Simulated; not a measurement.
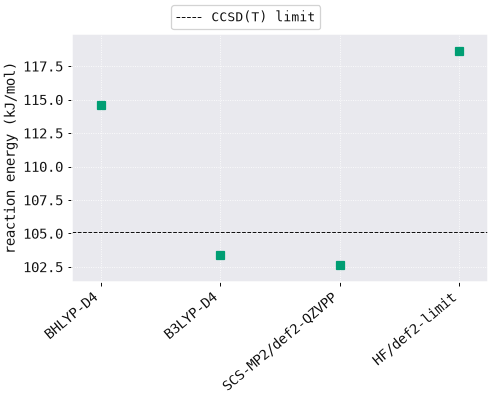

Electronic reaction energy of InBr₂Cl ([Cl][In]([Br])[Br]) + H₂O (O) → InHOBrCl ([OH][In]([Cl])[Br]) + HBr (Br) (SMILES in brackets) at several levels (functionals in def2-TZVPP unless a basis is named), isolated molecules at PBE0-D4 triple-zeta geometries, minima by their frequencies, no zero-point or thermal terms. The line is frozen-core CCSD(T) at the basis limit (MP2 extrapolated from triple and quadruple zeta, plus CCSD(T) less MP2 in a smaller set). The distance of SCS-MP2/def2-QZVPP to the limit includes basis error. Core potentials past Kr. The limit lies 4.9 kJ/mol from CCSD(T)/def2-TZVPP, so the line itself is uncertain by a part of that.

What range do the values span, the line included?

Answer. From 102.7 kJ/mol (SCS-MP2/def2-QZVPP) to 118.6 kJ/mol (HF/def2-limit).

What do zero-point energy and temperature add?

Answer. Zero-point change −7.8 kJ/mol; at 298.15 K and 1 bar the CCSD(T) limit plus thermal terms gives an enthalpy of reaction of 96.1 and a free energy of 95.9 kJ/mol (harmonic PBE0-D4 modes, ideal gas).

Known limits of this run: no scalar relativity up to krypton; outer-core shells are correlated without core-valence functions, which makes the correlated values less sure; spin-orbit coupling is left out, and with In it can shift these values.
